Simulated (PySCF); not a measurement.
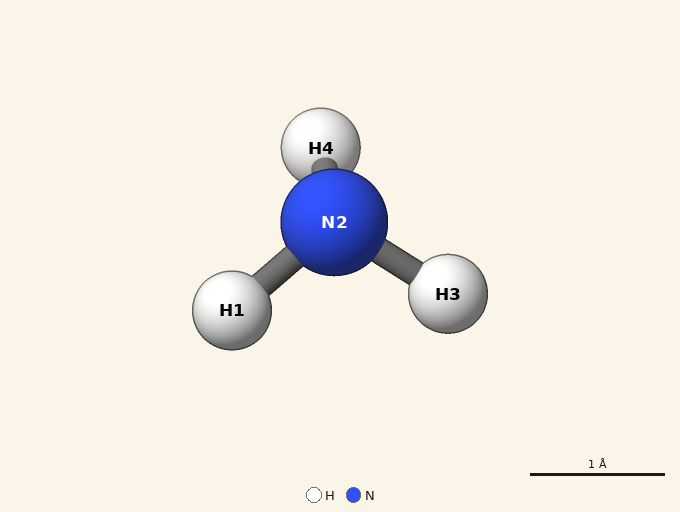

Numbered structure. Computed geometry: PBE0-D4/def2-TZVP optimisation. No frequency run is at hand to confirm it as a minimum.

What are the angles H1–N2–H3?

| angle | degrees |
| --- | --- |
| H1–N2–H3 | 107.1 |

Cost: the PBE0-D4/def2-TZVP relaxation behind this (4 atoms in its input) needed 2.3 s of wall time on 4 threads of Arm Neoverse V2. The host was shared with other jobs, which can slow a run.
